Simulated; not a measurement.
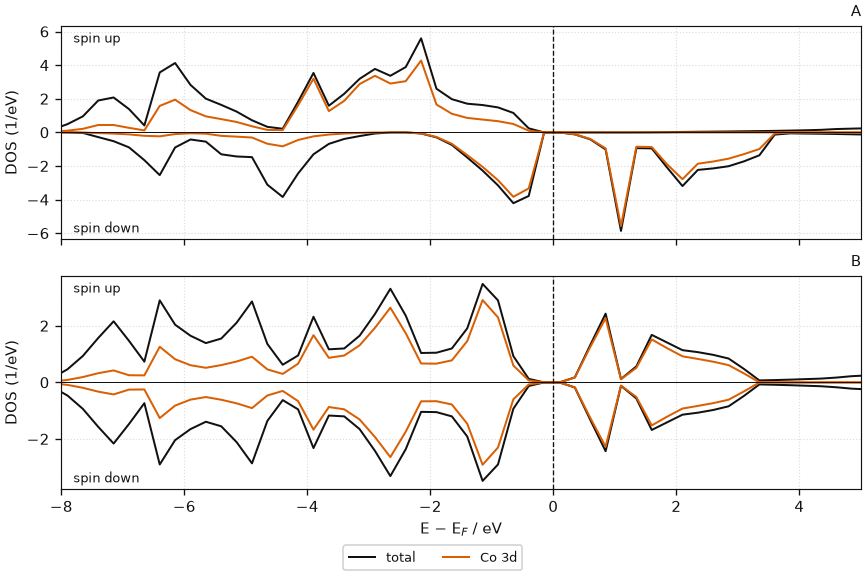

Spin-resolved densities of states of CoO, space group Fm-3m (No. 225), 4 atoms in the cell, a structure borrowed from another compound, in two magnetic states on the same cell (spin down negative; each from its own Fermi level). Method: DFT with r2SCAN, PAW plane waves, spin-polarised, 7×7×7 k mesh, 500 eV cutoff, Fermi-Dirac smearing of 0.034 eV.

Q: Which panel is which state: ferromagnetic and antiferromagnetic?

A: A is ferromagnetic (net moment 6.0 μB, local moments 6.0 μB in all, gap 0.48 eV); B is antiferromagnetic (net moment 0.0 μB, local moments 5.7 μB in all, gap 0.62 eV). Unequal spin channels mark a net moment; equal ones mean that moments cancel or are absent.

Q: Which of these states is lowest in energy?

A: The ferromagnetic one; the antiferromagnetic state lies 21 meV an atom higher. Other orders weren't compared here.

The structure was built from a prototype or by substitution, so it need not be a known phase.

Of two timed runs behind this (inputs of 4 atoms), the shorter took 83 s of wall time and the longer 94 s, on one thread (processor not recorded). The program was a development build.
